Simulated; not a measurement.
Input

```
crystal:
  periodic: [false, false, false]
  atoms:
    - {symbol: C, position_ang: [-1.394982, 1.271049, -0.864601]}
    - {symbol: C, position_ang: [-0.468443, 0.844106, -0.215950]}
    - {symbol: B, position_ang: [0.689068, 0.310259, 0.597991]}
    - {symbol: C, position_ang: [0.873313, -1.203766, 0.902886]}
    - {symbol: H, position_ang: [1.501174, 1.100624, 0.988532]}
    - {symbol: H, position_ang: [-2.210550, 1.650351, -1.436265]}
    - {symbol: H, position_ang: [1.726019, -1.549196, 0.299594]}
    - {symbol: H, position_ang: [0.016619, -1.833206, 0.662228]}
    - {symbol: H, position_ang: [1.178844, -1.371003, 1.940205]}
basis:
  gaussian: {orbitals: def2-TZVPP}
hamiltonian: {xc: pbe0, dispersion: d4}
output: {orbitals: {seedname: orbitals}}
```

Command:

```sh
dft run in.yaml --threads 2 --pin off --events-out ev --progress --plain --max-ram 4352MiB
```

Geometry: PBE0-D4/def2-TZVP.

These are results of RKS PBE0-D4/def2-TZVPP, not measurements.

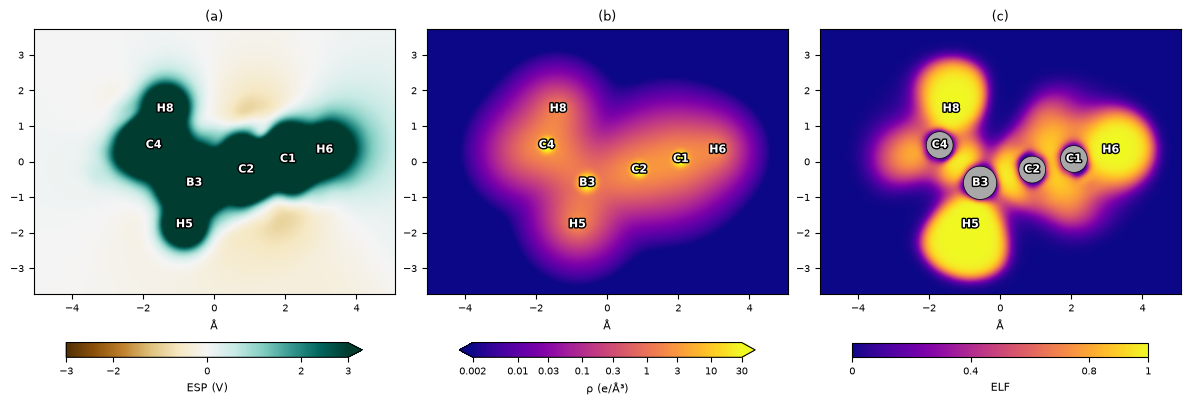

C3H5B. (a) molecular electrostatic potential; (b) total electron density; (c) ELF on the plane of atoms C2, B3 and C4. Grey discs cover the atomic cores in the ELF map.

What do the fields say about this system?

Answer. The plane passes through C, B and H nuclei.
C–C (1.21 Å): ρ at the midpoint is about 2.8 e/Å³; the ELF peaks at about 0.85 between the atoms: a short, multiple covalent bond.
C–B (1.51 Å): ρ at the midpoint is about 1.5 e/Å³; the ELF peaks at about 0.95 between the atoms (a covalent bond).
C–H (1.07 Å): ρ is about 2.1 e/Å³ halfway; the ELF climbs to about 1 towards the hydrogen, as it does in any bond to H; a covalent bond by its length.
C–B (1.56 Å): the density is about 1.5 e/Å³ at the midpoint; the ELF peaks at about 1 between the atoms (localised, covalent bonding).
B–H (1.20 Å): ρ is about 1.3 e/Å³ halfway; the ELF climbs to about 1 towards the hydrogen; a covalent bond by its length.
Outside the dense part of the molecule the potential is most negative (−0.9 V) near C2.

The PBE0-D4/def2-TZVPP run behind this (9 atoms in its input) needed 1.9 s (wall time) on 2 threads of Arm Neoverse V2. The host was shared with other jobs. The program was a development build.
